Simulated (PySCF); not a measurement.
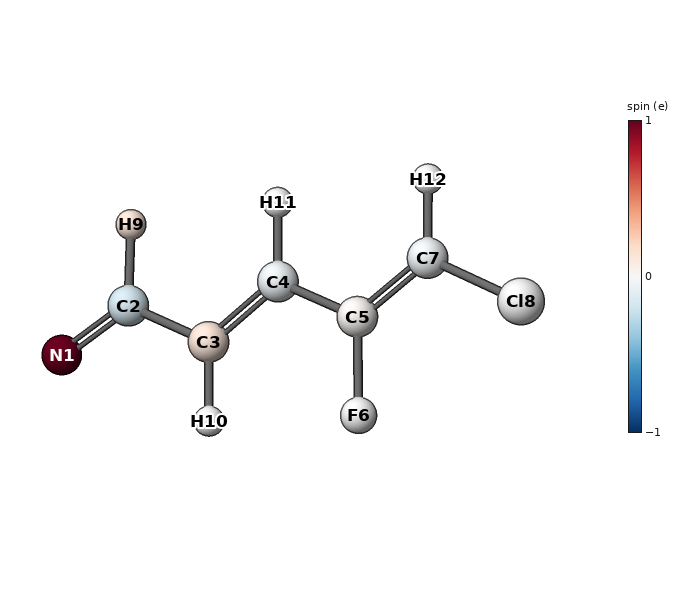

Atoms are coloured by their Mulliken spin populations. State: neutral, doublet. The geometry was computed by an optimisation with GFN2-xTB. No frequency run is at hand to confirm it as a minimum. Method: UKS B3LYP, pcH-1 on C Cl F H N, non-relativistic (PySCF 2.14.0).

### Which atom carries the largest spin population?

N1 (0.99 e).

### Which atom has the lowest spin population?

C2 (−0.17 e); a negative value comes from spin polarisation.

Give the Mulliken spin populations atom by atom.

```tsv
atom	value (e)
N1	0.99
C2	−0.17
C3	0.12
C4	−0.05
C5	0.02
F6	0.00
C7	−0.03
Cl8	0.00
H9	0.12
H10	0.00
H11	0.00
H12	0.00
```

Mulliken values depend strongly on the basis set.

The PySCF run behind this (12 atoms in its input) took 2.4 min of wall time on one thread of Intel Xeon at 2.5 GHz, with a peak memory of 0.95 GiB. The host was shared with other jobs, which can slow a run.
